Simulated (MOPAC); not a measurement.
**Frequency calculation of CH$_{3}$Cl$_{3}$Sn (part 1 of 2)**

System: CH$_{3}$Cl$_{3}$Sn, SMILES [CH3][Sn]([Cl])([Cl])[Cl].
Method: PM6, closed shell (MOPAC 23.2.5).

The geometry was optimised with PM6.

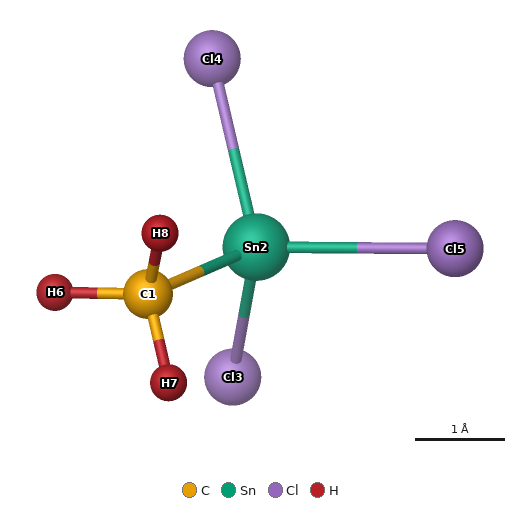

**Figure 1.** The structure as given in the input (ball-and-stick view, seen at a tilt; atoms are numbered from 1 in the order of the input). Sticks mark near contacts. Bond lengths as drawn: Cl–Sn 2.33 Å, C–H 1.09 Å and C–Sn 2.11 Å.

Input file (run.mop)
```
PM6 THERMO(298,398,100) FORCE AUX(PRECISION=6) THREADS=1
PM6 frequencies

C     -0.869310 +1    -0.264227 +1     0.831538 +1
Sn     0.615079 +1     0.186838 +1    -0.597567 +1
Cl     2.490997 +1    -1.161298 +1    -0.329033 +1
Cl    -0.166945 +1    -0.130770 +1    -2.764638 +1
Cl     1.315631 +1     2.397867 +1    -0.426571 +1
H     -1.200548 +1    -1.299931 +1     0.741052 +1
H     -0.494380 +1    -0.122003 +1     1.846319 +1
H     -1.743290 +1     0.376962 +1     0.706599 +1
```

Launch command:
```bash
mopac run.mop
```

Log
```
MOPAC v23.2.5
PM6 CALCULATION RESULTS

 *  PM6        - The PM6 Hamiltonian to be used
 *  FORCE      - FORCE CALCULATION SPECIFIED
 *  THREADS=1  - MULTI-THREADING NOT USED
 *  AUX        - OUTPUT AUXILIARY INFORMATION
 *  THERMO     - THERMODYNAMIC QUANTITIES TO BE CALCULATED
PM6 THERMO(298,398,100) FORCE AUX(PRECISION=6) THREADS=1
 PM6 frequencies

   ATOM   CHEMICAL          X               Y               Z
  NUMBER   SYMBOL      (ANGSTROMS)     (ANGSTROMS)     (ANGSTROMS)

     1       C         -0.86931000  *  -0.26422700  *   0.83153800  *
     2      Sn          0.61507900  *   0.18683800  *  -0.59756700  *
     3      Cl          2.49099700  *  -1.16129800  *  -0.32903300  *
     4      Cl         -0.16694500  *  -0.13077000  *  -2.76463800  *
     5      Cl          1.31563100  *   2.39786700  *  -0.42657100  *
     6       H         -1.20054800  *  -1.29993100  *   0.74105200  *
     7       H         -0.49438000  *  -0.12200300  *   1.84631900  *
     8       H         -1.74329000  *   0.37696200  *   0.70659900  *

          CARTESIAN COORDINATES

    NO.       ATOM           X           Y           Z

     1         C         -0.8693     -0.2642      0.8315
     2        Sn          0.6151      0.1868     -0.5976
     3        Cl          2.4910     -1.1613     -0.3290
     4        Cl         -0.1669     -0.1308     -2.7646
     5        Cl          1.3156      2.3979     -0.4266
     6         H         -1.2005     -1.2999      0.7411
     7         H         -0.4944     -0.1220      1.8463
     8         H         -1.7433      0.3770      0.7066

           Empirical Formula: C H3 Sn Cl3  =     8 atoms

      MOLECULAR POINT GROUP   :   C3v

      RHF CALCULATION, NO. OF DOUBLY OCCUPIED LEVELS = 16

          HEAT OF FORMATION =     -89.682308 KCALS/MOLE

          CARTESIAN COORDINATE DERIVATIVES

   NUMBER  ATOM         X            Y            Z

     1       C      0.000280    -0.000184    -0.001711
     2      Sn     -0.001173    -0.000334     0.001862
     3      Cl      0.000173    -0.000625    -0.000055
     4      Cl      0.000499     0.000060    -0.001528
     5      Cl      0.001001     0.000383    -0.000108
     6       H     -0.000768     0.000755     0.002759
     7       H      0.000067    -0.001871    -0.001686
     8       H     -0.000079     0.001817     0.000467

 DIPOLE           X         Y         Z       TOTAL
 POINT-CHG.    -4.094    -0.000     0.000     4.094
 HYBRID         0.340    -0.000    -0.000     0.340
 SUM           -3.753    -0.000     0.000     3.753

          GRADIENT NORM =   0.00555

          MOLECULAR WEIGHT =  240.08

          ROTATIONAL CONSTANTS IN CM(-1)

          A =    0.04364803   B =    0.04364750   C =    0.03361073

           PRINCIPAL MOMENTS OF INERTIA IN UNITS OF 10**(-40)*GRAM-CM**2

          A =      641.3292   B =      641.3368   C =      832.8516

          ORIENTATION OF MOLECULE IN FORCE CALCULATION

    NO.       ATOM         X         Y         Z

     1          C      -2.3488   -0.0000    0.0000
     2         Sn      -0.2395   -0.0000    0.0000
     3         Cl       0.6104    2.1648    0.0000
     4         Cl       0.6105   -1.0824    1.8747
     5         Cl       0.6105   -1.0824   -1.8748
     6          H      -2.7421    0.5011    0.8859
     7          H      -2.7421    0.5166   -0.8769
     8          H      -2.7421   -1.0178   -0.0089

    FIRST DERIVATIVES WILL BE USED IN THE CALCULATION OF SECOND DERIVATIVES

          ESTIMATED TIME TO COMPLETE CALCULATION =        0.38 SECONDS

    FOR POINT-GROUP C3v  THERE ARE   6 UNIQUE SYMMETRY FUNCTIONS.

 STEP:   1 TIME =     0.02 SECS, INTEGRAL =      0.02 TIME LEFT: 172799.98
 STEP:   2 TIME =     0.02 SECS, INTEGRAL =      0.03 TIME LEFT: 172799.96
 STEP:   3 TIME =     0.02 SECS, INTEGRAL =      0.05 TIME LEFT: 172799.95
 STEP:   4 TIME =     0.02 SECS, INTEGRAL =      0.06 TIME LEFT: 172799.93
 STEP:   5 TIME =     0.02 SECS, INTEGRAL =      0.09 TIME LEFT: 172799.91
 STEP:   6 TIME =     0.02 SECS, INTEGRAL =      0.10 TIME LEFT: 172799.89
 STEP:   7 TIME =     0.02 SECS, INTEGRAL =      0.12 TIME LEFT: 172799.88
 STEP:   8 TIME =     0.02 SECS, INTEGRAL =      0.13 TIME LEFT: 172799.86
 STEP:   9 TIME =     0.02 SECS, INTEGRAL =      0.15 TIME LEFT: 172799.84
 STEP:  10                       INTEGRAL =      0.15 TIME LEFT: 172799.84
 STEP:  11                       INTEGRAL =      0.15 TIME LEFT: 172799.84
 STEP:  12                       INTEGRAL =      0.15 TIME LEFT: 172799.84
 STEP:  13                       INTEGRAL =      0.15 TIME LEFT: 172799.84
 STEP:  14                       INTEGRAL =      0.15 TIME LEFT: 172799.84
 STEP:  15                       INTEGRAL =      0.15 TIME LEFT: 172799.84
 STEP:  16 TIME =     0.02 SECS, INTEGRAL =      0.16 TIME LEFT: 172799.83
 STEP:  17 TIME =     0.02 SECS, INTEGRAL =      0.18 TIME LEFT: 172799.81
 STEP:  18 TIME =     0.02 SECS, INTEGRAL =      0.20 TIME LEFT: 172799.80
 STEP:  19                       INTEGRAL =      0.20 TIME LEFT: 172799.80
 STEP:  20                       INTEGRAL =      0.20 TIME LEFT: 172799.80
 STEP:  21                       INTEGRAL =      0.20 TIME LEFT: 172799.80
 STEP:  22                       INTEGRAL =      0.20 TIME LEFT: 172799.80
 STEP:  23                       INTEGRAL =      0.20 TIME LEFT: 172799.80
 STEP:  24                       INTEGRAL =      0.20 TIME LEFT: 172799.80

(To convert to Hartree/Bohr^2, multiply by (10^(-21) x N x a0^2)/(4.184 x 627.51) =  0.0642)

           FORCE MATRIX IN MILLIDYNES/ANGSTROM

                  C  1      Sn  2      Cl  3      Cl  4      Cl  5       H  6
 ------------------------------------------------------------------------------
     C    1   9.383014
    Sn    2   1.660843   5.706984
    Cl    3   0.122132   1.964446   2.199580
    Cl    4   0.122224   1.964510   0.139155   2.199580
    Cl    5   0.122253   1.964539   0.139205   0.139155   2.199580
     H    6   3.617001   0.474625   0.020831   0.021027   0.020810   4.215179
     H    7   3.617110   0.474905   0.021071   0.020848   0.020960   0.433678
     H    8   3.617322   0.474815   0.020848   0.020960   0.021071   0.433469

                  H  7       H  8
 ------------------------------
     H    7   4.215179
     H    8   0.433678   4.215179

          HEAT OF FORMATION =     -89.682308 KCALS/MOLE

          ZERO POINT ENERGY      22.644 KCAL/MOL

           NORMAL COORDINATE ANALYSIS (Total motion = 1 Angstrom)

   Root No.       1         2         3         4         5         6         7         8

                 1 A2      1 E       1 E       1 A1      2 E       2 E       2 A1      3 E

                  25.9      93.7      93.7     115.3     126.9     126.9     353.9     368.1

           1    0.0000    0.0000    0.0000    0.1034   -0.0000    0.0000   -0.0770    0.0000
           2   -0.0000   -0.0184   -0.1290    0.0000    0.1599   -0.0101    0.0000   -0.0291
           3   -0.0000   -0.1289    0.0184   -0.0000    0.0101    0.1599    0.0000    0.0051
           4    0.0000    0.0000    0.0000    0.1048    0.0000   -0.0000   -0.0586    0.0000
           5   -0.0000   -0.0035   -0.0244    0.0000   -0.0354    0.0022   -0.0000   -0.1414
           6   -0.0000   -0.0244    0.0035   -0.0000   -0.0022   -0.0354    0.0000    0.0246
           7   -0.0000    0.0108    0.0754   -0.1316   -0.0383    0.0024    0.0762    0.1321
           8    0.0000   -0.0077   -0.0541    0.0907   -0.0154    0.0010    0.1985    0.3271
           9    0.0044    0.1463   -0.0209    0.0000    0.0029    0.0463    0.0000    0.0008
          10    0.0000    0.0599   -0.0470   -0.1316    0.0170   -0.0344    0.0762   -0.0859
          11   -0.0038    0.1005    0.0839   -0.0454    0.0326    0.0248   -0.0992    0.1031
          12   -0.0022    0.0084    0.0874    0.0785    0.0267   -0.0016    0.1719   -0.1861
          13   -0.0000   -0.0707   -0.0284   -0.1316    0.0212    0.0319    0.0762   -0.0462
          14    0.0038   -0.0730    0.1087   -0.0454    0.0292   -0.0287   -0.0992    0.0531
          15   -0.0022   -0.0164   -0.0863   -0.0785   -0.0267    0.0017   -0.1719    0.1014
          16   -0.0000   -0.0533   -0.0214    0.1041    0.0647    0.0973   -0.0755    0.0210
          17    0.2849   -0.0210   -0.1533   -0.0003    0.2088   -0.0142    0.0010    0.0031
          18   -0.1645   -0.1518    0.0227   -0.0005    0.0120    0.2077    0.0017   -0.0033
          19    0.0000    0.0452   -0.0355    0.1041    0.0519   -0.1047   -0.0755    0.0392
          20   -0.2849   -0.0228   -0.1530   -0.0003    0.2089   -0.0121    0.0010    0.0019
          21   -0.1645   -0.1521    0.0208    0.0005    0.0141    0.2076   -0.0017    0.0039
          22    0.0000    0.0081    0.0569    0.1041   -0.1166    0.0073   -0.0755   -0.0602
          23    0.0000   -0.0216   -0.1515    0.0006    0.2070   -0.0130   -0.0019   -0.0038
          24    0.3289   -0.1536    0.0220   -0.0000    0.0132    0.2095   -0.0000   -0.0008

   Root No.       9        10        11        12        13        14        15        16

                 3 E       3 A1      4 E       4 E       5 E       5 E       4 A1      6 E

                 368.1     579.5     848.8     848.8    1224.4    1224.4    1253.5    2697.9

           1    0.0000    0.2879    0.0000   -0.0000    0.0000    0.0000   -0.0572    0.0000
           2   -0.0053    0.0000   -0.0283    0.0613   -0.0416   -0.0221   -0.0000   -0.0336
           3   -0.0303   -0.0000   -0.0588   -0.0295    0.0216   -0.0425    0.0000   -0.0395
           4    0.0000   -0.0356   -0.0000    0.0000   -0.0000   -0.0000   -0.0016    0.0000
           5   -0.0255   -0.0000    0.0018   -0.0038    0.0002    0.0001   -0.0000   -0.0001
           6   -0.1471    0.0000    0.0037    0.0019   -0.0001    0.0002    0.0000   -0.0001
           7    0.0239    0.0009    0.0005   -0.0009    0.0001    0.0000    0.0000   -0.0000
           8    0.0591    0.0030   -0.0000    0.0000   -0.0002   -0.0001    0.0000   -0.0000
           9   -0.0051   -0.0000   -0.0006   -0.0003    0.0000   -0.0000    0.0000   -0.0000
          10    0.1070    0.0009    0.0005    0.0009   -0.0001    0.0001    0.0000    0.0000
          11   -0.1354   -0.0015   -0.0005    0.0003   -0.0001    0.0000   -0.0000   -0.0000
          12    0.2279    0.0026   -0.0003    0.0001    0.0002   -0.0001    0.0000   -0.0000
          13   -0.1309    0.0009   -0.0010    0.0000   -0.0000   -0.0001    0.0000   -0.0000
          14    0.1636   -0.0015    0.0000    0.0006   -0.0000   -0.0001   -0.0000   -0.0000
          15    0.2798   -0.0026   -0.0001   -0.0003    0.0000   -0.0002   -0.0000   -0.0000
          16    0.0597    0.2223    0.4307   -0.0333   -0.0062   -0.1386    0.2884   -0.1800
          17   -0.0033   -0.0037    0.0549   -0.0943    0.3775   -0.0563    0.0617    0.2149
          18   -0.0024   -0.0064    0.1096    0.0435   -0.2219   -0.0567    0.1069    0.3809
          19   -0.0488    0.2223   -0.2430   -0.3725   -0.1144    0.0748    0.2884    0.0613
          20    0.0042   -0.0037    0.0366   -0.1035    0.1727    0.3476    0.0617   -0.0941
          21   -0.0011    0.0064    0.1009    0.0625    0.1733    0.1526   -0.1069    0.1178
          22   -0.0109    0.2223   -0.1877    0.4059    0.1206    0.0639    0.2884    0.1186
          23   -0.0007    0.0074    0.0534   -0.1153   -0.0672   -0.0356   -0.1234    0.2883
          24    0.0048   -0.0000    0.0895    0.0451   -0.2016    0.3977   -0.0000   -0.0183

   Root No.      17        18

                 6 E       5 A1

                2697.9    2791.7

           1   -0.0000   -0.0242
           2    0.0410   -0.0000
           3   -0.0350    0.0000
           4   -0.0000   -0.0004
           5    0.0001   -0.0000
           6   -0.0001    0.0000
           7   -0.0000    0.0001
           8    0.0000    0.0001
           9   -0.0000   -0.0000
          10    0.0000    0.0001
          11    0.0000   -0.0000
          12   -0.0000    0.0001
          13    0.0000    0.0001
          14    0.0000   -0.0001
          15   -0.0000   -0.0000
          16   -0.0344    0.1115
          17    0.0631   -0.1526
          18    0.0601   -0.2644
          19    0.1793    0.1115
          20   -0.2106   -0.1527
          21    0.3815    0.2644
          22   -0.1448    0.1115
          23   -0.3521    0.3053
          24   -0.0162    0.0000

           MASS-WEIGHTED COORDINATE ANALYSIS (NORMAL COORDINATES)

   Root No.       1         2         3         4         5         6         7         8

                 1 A2      1 E       1 E       1 A1      2 E       2 E       2 A1      3 E

                  25.9      93.7      93.7     115.3     126.9     126.9     353.9     368.1
```

Time and hardware: the MOPAC run behind this (8 atoms in its input) took 0.25 s of wall time on one thread of Arm Neoverse N1. The host was shared, so the time is rough.
